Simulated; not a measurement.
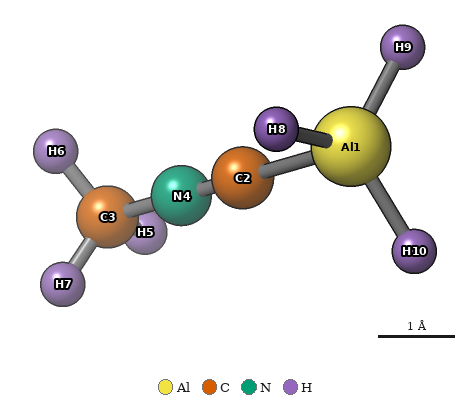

Figure 1. The structure (ball-and-stick view, seen at a tilt; atoms are numbered from 1 in the order of the input). Sticks mark near contacts.

## C$_{2}$H$_{6}$AlN: one change and its effect

System: C$_{2}$H$_{6}$AlN.
Method of run A: RHF/def2-TZVP.

The geometry comes from this level: PBE-D4/def2-SVP. Text and figures count atoms from 1; the logs count them from 0 in places.

## Input file, run A
```yaml
crystal:
  periodic: [false, false, false]
  atoms:
    - {symbol: Al, position_ang: [0.000074, 0.005445, -2.437687]}
    - {symbol: C, position_ang: [-0.005831, 0.002989, -0.353598]}
    - {symbol: C, position_ang: [0.000242, -0.005107, 2.232461]}
    - {symbol: N, position_ang: [-0.004212, -0.000253, 0.821412]}
    - {symbol: H, position_ang: [-1.040660, -0.016431, 2.613131]}
    - {symbol: H, position_ang: [0.514033, 0.901098, 2.611066]}
    - {symbol: H, position_ang: [0.531282, -0.904017, 2.604618]}
    - {symbol: H, position_ang: [1.596942, 0.006731, -2.688447]}
    - {symbol: H, position_ang: [-0.797123, 1.386422, -2.701216]}
    - {symbol: H, position_ang: [-0.794759, -1.376897, -2.701740]}
basis:
  gaussian: {orbitals: def2-TZVP, initial_orbitals: start.molden}
hamiltonian: {xc: hf}
scf: {omitted_lower_state_checks: [starts]}
output: {orbitals: {seedname: orbitals}}
```

Command:
```bash
dft run in.yaml --threads 2 --pin off --events-out ev --progress --plain --max-ram 4352MiB
```

Hardware: 2 threads of Arm Neoverse V1, 23 GiB of memory available, shared host.

## Output (run A)
```
Functional definition: HF
  exchange = exact_x
  correlation = 0
these checks for a lower state are left out or cut short: starts
1229 factors; their error is unknown
mean field evaluation 1: about -10220.0371 eV, gradient 2.6e1 eV
mean field evaluation 2: about -10220.7599 eV, gradient 8.5e-1 eV
mean field evaluation 4: about -10220.8871 eV, gradient 6.0e-1 eV
mean field -10220.88752634 eV, -375.6106886265 hartree, gradient 9.1e-6 eV, S^2 0.000000; 0 other end points of the search recorded, 0 dependent functions left out
reference -10220.88752634 eV, -375.6106886265 hartree; 19, 19 occupied and 147, 147 virtual orbitals, 1229 factors
Total energy: -10220.88752634 eV, -375.6106886265 hartree
Checks for a lower state left out: starts
```

For run B the input was changed thus:
```diff
-  gaussian: {orbitals: def2-TZVP, initial_orbitals: start.molden}
+  gaussian: {orbitals: STO-3G}
```

Predict how the results change.

The total energy of run B is 2907.5 kcal/mol higher, which measures the change of settings and not a stability. The HOMO goes from −10.43 to −7.57 eV. The LUMO goes from 2.64 to 7.24 eV. The basis functions go from 166 to 30.

## Output (run B)
```
Functional definition: HF
  exchange = exact_x
  correlation = 0
these checks for a lower state are left out or cut short: starts
381 factors; integrals over basis functions are off by at most 7.9e-5 eV
mean field evaluation 1: about -10093.3116 eV, gradient 1.8e1 eV
mean field evaluation 2: about -10093.3998 eV, gradient 1.8e1 eV
mean field evaluation 4: about -10094.8018 eV, gradient 1.2e0 eV
mean field evaluation 8: about -10094.8056 eV, gradient 2.2e-2 eV
mean field -10094.80556466 eV, -370.9772619963 hartree, gradient 4.3e-5 eV, S^2 0.000000; 0 other end points of the search recorded, 0 dependent functions left out
reference -10094.80556466 eV, -370.9772619963 hartree; 19, 19 occupied and 11, 11 virtual orbitals, 381 factors
Total energy: -10094.80556466 eV, -370.9772619963 hartree
Checks for a lower state left out: starts
```

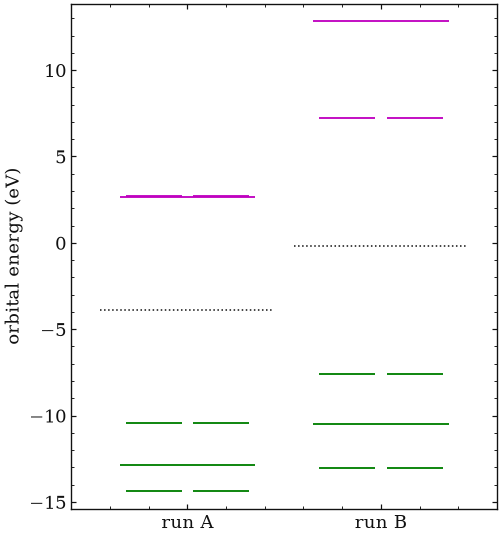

Figure 2. The five highest filled and three lowest empty orbital energies of the two runs; the dotted lines part filled from empty levels. The HOMO–LUMO gap is 13.07 eV in run A and 14.81 eV in run B.

## The two runs side by side

| quantity | run A | run B |
| --- | --- | --- |
| outcome | converged | converged |
| total energy (hartree) | −375.610689 | −370.977262 |
| HOMO (eV) | −10.43 | −7.57 |
| LUMO (eV) | 2.64 | 7.24 |
| basis functions | 166 | 30 |

Cost: of two timed runs behind this (inputs of 10 atoms), the shorter took 0.1 s of wall time and the longer 1 s, on 2 threads of Arm Neoverse V1. The machines were shared, and the program was a development build.
